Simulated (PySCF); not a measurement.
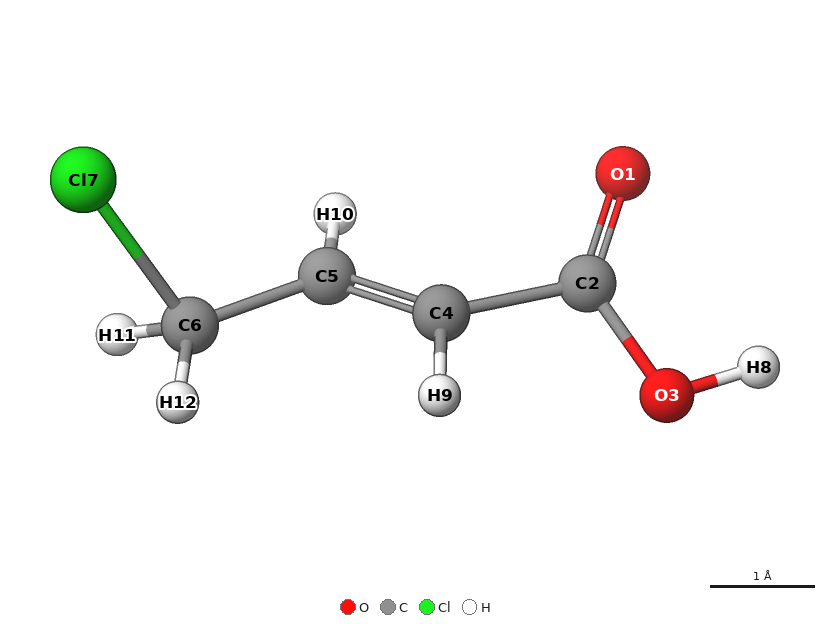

Atoms carry their numbers in the input. Geometry: a frame of a GFN2-xTB molecular-dynamics simulation, not a minimum.

Describe the coordination of atom 2.

Answer. C2 has 3 neighbours (O1 at 1.21, O3 at 1.37, C4 at 1.50 Å); the arrangement is trigonal planar.

Describe the coordination of atom 5.

Answer. C5 has 3 neighbours (C4 at 1.31, C6 at 1.49, H10 at 1.01 Å); the arrangement is trigonal planar.

What is the geometry at C4?

Answer. C4 has 3 neighbours (C2 at 1.50, C5 at 1.31, H9 at 1.14 Å); the arrangement is trigonal planar.

What is the geometry at O3?

Answer. O3 has 2 neighbours (C2 at 1.37, H8 at 0.96 Å); the arrangement is bent.

Which bond is the longest?

Answer. C6–Cl7, 1.938 Å.

What is the dihedral angle O3–C2–C4–C5?

Answer. 145° in size, that is anticlinal.

The PBE0/pcSseg-1 NMR shielding run behind this (12 atoms in its input) took 38 s (wall time) on one thread (processor not recorded).
